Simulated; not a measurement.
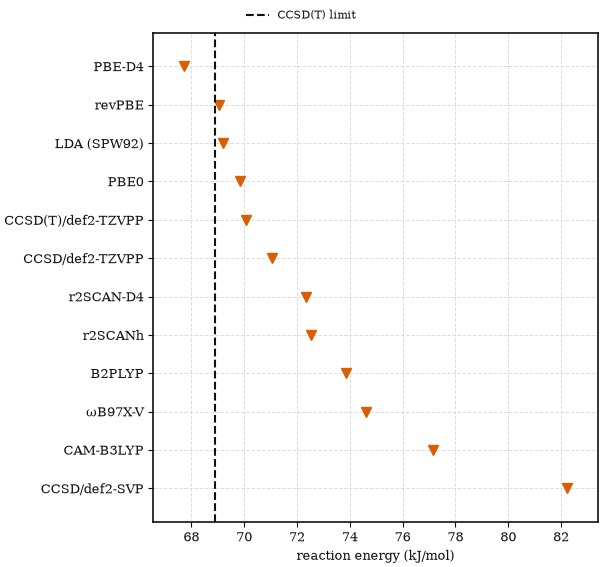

Electronic reaction energy of ZrNH₃OF₂ ([NH2][Zr]([OH])([F])[F]) + NH₃ (N) → ZrN₂H₄F₂ ([NH2][Zr]([NH2])([F])[F]) + H₂O (O) (SMILES in brackets) at several levels (functionals in def2-TZVPP unless a basis is named), isolated molecules at PBE0-D4 triple-zeta geometries, minima by their frequencies, no zero-point or thermal terms. The line is frozen-core CCSD(T) at the basis limit (MP2 extrapolated from triple and quadruple zeta, plus CCSD(T) less MP2 in a smaller set). B2PLYP holds a correlation term that converges slowly with the basis, so part of the distance to the limit is basis error. No dispersion term is added to revPBE, PBE0, r2SCANh, B2PLYP and CAM-B3LYP. The distance of CCSD(T)/def2-TZVPP, CCSD/def2-TZVPP and CCSD/def2-SVP to the limit includes basis error. Core potentials past Kr.

> What range do the values span, the line included?

From 67.7 kJ/mol (PBE-D4) to 82.2 kJ/mol (CCSD/def2-SVP).

> Which level comes closest to the line (CCSD(T) limit), and which misses most?

Closest revPBE (69.0 kJ/mol), against 68.9 kJ/mol; farthest CCSD/def2-SVP (82.2 kJ/mol).

Note: outer-core shells are correlated without core-valence functions, which makes the correlated values less sure.
